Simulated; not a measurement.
Run report: CuCl, geometry relaxation

- system: CuCl, SMILES [Cl][Cu]
- method: PBE0/def2-SVP, RKS

The geometry comes from this level: PBE0-D4/def2-TZVP. Figures and captions count atoms from 1; the log counts them from 0 in places.

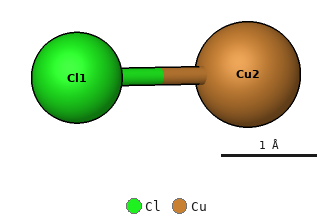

Figure 1. The input geometry (ball-and-stick view, seen at a tilt; atoms are numbered from 1 in the order of the input). Sticks mark near contacts. Bond lengths as drawn: Cl–Cu 2.08 Å.

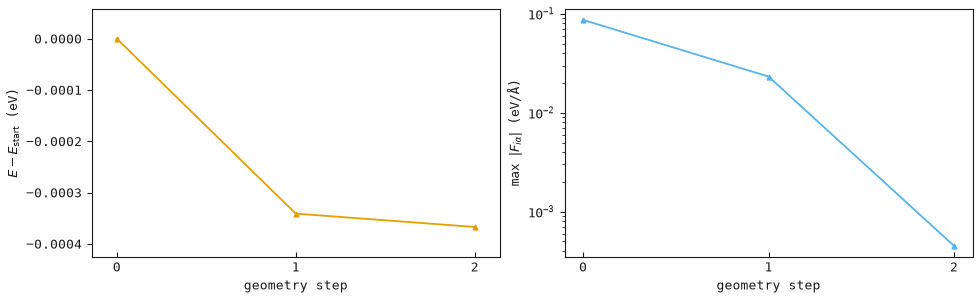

Figure 2. Progress of the relaxation, step by step (the first geometry is step 0 here and step 1 in the log). The atoms keep their places after the best rigid fit (all moves are under 0.005 Å). Distances before and after: Cl1–Cu2 2.076 → 2.083 Å. After 2 geometry steps the energy has fallen by next to nothing (0.0 eV). The largest force component goes from 0.087 to 0.00045 eV/Å. (Atoms are counted from 1 in the order of the input.)

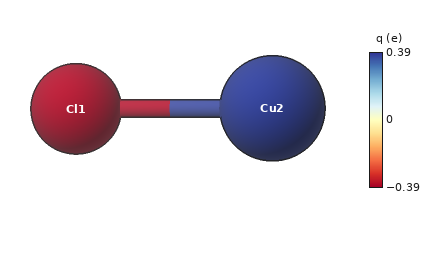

Figure 3. Mulliken charges, as the colour of each atom (ball-and-stick view, seen at a tilt; atoms are numbered from 1 in the order of the input). By element: Cl −0.37 and Cu +0.37 e.

The input and output of the run follow.

The input:
```yaml
crystal:
  periodic: [false, false, false]
  atoms:
    - {symbol: Cl, position_ang: [0.898300, -0.345200, 0.446400]}
    - {symbol: Cu, position_ang: [-0.868800, 0.285000, -0.442400]}
basis:
  gaussian: {orbitals: def2-SVP}
hamiltonian: {xc: pbe0}
relax: {}
```

Launch command:
```bash
dft run job.yaml --threads 1 --pin off --max-ram 3480MiB --events-out events.jsonl --progress --plain --runs-dir runs
```

Log:
```
The last accepted step is kept in runs//last_step.txt (removed where the run ends without a failure and the disk answers)
Functional definition: PBE0
  name "PBE0"
  parameter a = 0.25
  parameter kappa = 0.804
  parameter beta = 0.06672455060314922
  exchange = (1 - a)*pbe_x(kappa = kappa, mu = beta*pi^2/3) + a*exact_x
  correlation = pbe_c(beta = beta)
548 factors; integrals over basis functions are off by at most 2.2e-4 eV
mean field evaluation 1: about -57140.0701 eV, gradient 4.4e1 eV
mean field evaluation 2: about -57109.9233 eV, gradient 1.6e2 eV
mean field evaluation 4: about -57142.8994 eV, gradient 4.7e0 eV
mean field evaluation 8: about -57142.9999 eV, gradient 8.8e-2 eV
mean field evaluation 16: about -57142.9999 eV, gradient 4.3e-5 eV
mean field -57142.99993952 eV, -2099.9665148608 hartree, gradient 4.3e-5 eV, S^2 0.000000; 0 other end points of the search recorded, 0 dependent functions left out
the calculation of the forces begins
reference -57142.99998170 eV, -2099.9665164109 hartree; 23, 23 occupied and 26, 26 virtual orbitals, 548 factors
relax step   1: F+E_penalty+E_count = -57142.99993952 eV  Δ(F+E_penalty+E_count) = +0.000e0 eV  max|allowed force component| = 8.696e-2 eV/Å  Δτ_max = 0.0000 Å  (29 SCF iters, accepted)
these checks for a lower state are left out or cut short: starts, cluster_reference, orbital_swaps, neighbouring_geometries, increment
548 factors; integrals over basis functions are off by at most 2.2e-4 eV
mean field -57143.00028065 eV, -2099.9665273970 hartree, gradient 1.7e-5 eV, S^2 0.000000; 0 other end points of the search recorded, 0 dependent functions left out
the calculation of the forces begins
reference -57143.00032277 eV, -2099.9665289449 hartree; 23, 23 occupied and 26, 26 virtual orbitals, 548 factors
relax step   2: F+E_penalty+E_count = -57143.00028065 eV  Δ(F+E_penalty+E_count) = -3.411e-4 eV  max|allowed force component| = 2.324e-2 eV/Å  Δτ_max = 0.0026 Å  (26 SCF iters, accepted)
these checks for a lower state are left out or cut short: starts, cluster_reference, orbital_swaps, neighbouring_geometries, increment
548 factors; integrals over basis functions are off by at most 2.2e-4 eV
mean field -57143.00030734 eV, -2099.9665283780 hartree, gradient 5.2e-5 eV, S^2 0.000000; 0 other end points of the search recorded, 0 dependent functions left out
the calculation of the forces begins
reference -57143.00034944 eV, -2099.9665299251 hartree; 23, 23 occupied and 26, 26 virtual orbitals, 548 factors
relax step   3: F+E_penalty+E_count = -57143.00030734 eV  Δ(F+E_penalty+E_count) = -2.670e-5 eV  max|allowed force component| = 4.521e-4 eV/Å  Δτ_max = 0.0010 Å  (23 SCF iters, accepted)
548 factors; integrals over basis functions are off by at most 2.2e-4 eV
mean field evaluation 32: about -57140.0658 eV, gradient 4.4e1 eV
mean field -57143.00030734 eV, -2099.9665283780 hartree, gradient 5.2e-5 eV, S^2 0.000000; 1 other end points of the search recorded, 0 dependent functions left out
the calculation of the forces begins
reference -57143.00034944 eV, -2099.9665299251 hartree; 23, 23 occupied and 26, 26 virtual orbitals, 548 factors
Total energy: -57143.00034944 eV, -2099.9665299251 hartree
Atom 0 at     0.901365    -0.346293     0.447942 Å, force     0.000452    -0.000161     0.000227 eV/Å
Atom 1 at    -0.871865     0.286093    -0.443942 Å, force    -0.000452     0.000161    -0.000227 eV/Å
Dipole moment:    -0.944346     0.336781    -0.474978 e Å
```

Trajectory as extended XYZ (Å, eV, eV/Å), 3 frames, from step=1 to step=3:
```
2
Properties=species:S:1:pos:R:3:forces:R:3 step=1 energy=-57142.99994
Cl    0.8983   -0.3452    0.4464    0.0870  -0.0310   0.0437
Cu   -0.8688    0.2850   -0.4424   -0.0870   0.0310  -0.0437
2
Properties=species:S:1:pos:R:3:forces:R:3 step=2 energy=-57143.00028
Cl    0.9005   -0.3460    0.4475    0.0232  -0.0083   0.0117
Cu   -0.8710    0.2858   -0.4435   -0.0232   0.0083  -0.0117
2
Properties=species:S:1:pos:R:3:forces:R:3 step=3 energy=-57143.00031
Cl    0.9014   -0.3463    0.4479    0.0005  -0.0002   0.0002
Cu   -0.8719    0.2861   -0.4439   -0.0005   0.0002  -0.0002
```

Key numbers:

```tsv
quantity	value
outcome	converged
total energy	−2099.966530 hartree
basis functions	49
largest force	0.001 eV/Å
SCF solution under orbital rotations	stable
dipole moment	5.33 D
hardware	1 thread of Arm Neoverse V2, 24 GiB of memory available, shared host
wall time	4.5 s
peak memory	0.1 GiB
```
